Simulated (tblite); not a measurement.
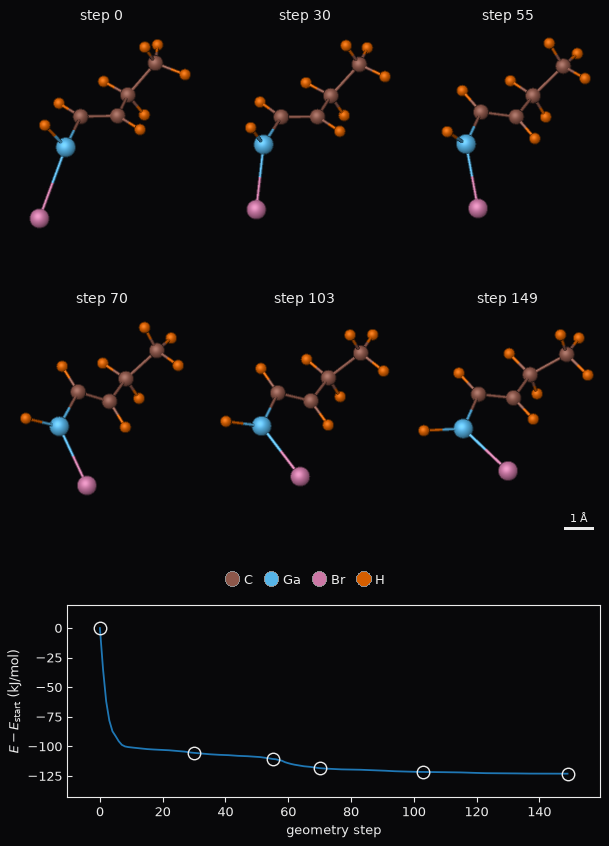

Frames of a relaxation of C4H8BrGa, marked on the history of the run. The picture is a ball-and-stick view, seen from a free direction.

These are results of GFN2-xTB geometry optimisation, gas phase (tblite 0.8.0), not measurements. 

> Describe the path.

The energy falls by 123.0 kJ/mol in 149 geometry steps. The Br atom moves most after the best rigid fit: 2.50 Å. Largest moves by element: Br 2.50 Å, H 1.35 Å, Ga 0.43 Å, C 0.38 Å. Near-neighbour distances that change, for instance: Br–Ga 2.652 → 2.285 Å, C–Ga 2.196 → 2.006 Å, Ga–H 1.491 → 1.577 Å, C–H 1.139 → 1.087 Å. Bond angles that change, for instance: C–Ga–H 117.1° → 128.7°, C–C–C 116.7° → 125.8°, C–C–H 120.5° → 114.1°. The run took 1.6 s on 1 thread of Arm Neoverse N1 (shared host). From step 0 to 30: the Br atom moves most (0.59 Å), energy −105.4 kJ/mol. From step 30 to 55: the Br atom moves most (0.68 Å), energy −5.14 kJ/mol. From step 55 to 70: an H atom moves most (0.63 Å), energy −7.79 kJ/mol. From step 70 to 103: the Br atom moves most (0.54 Å), energy −3.21 kJ/mol. From step 103 to 149: an H atom moves most (0.39 Å), energy −1.44 kJ/mol.
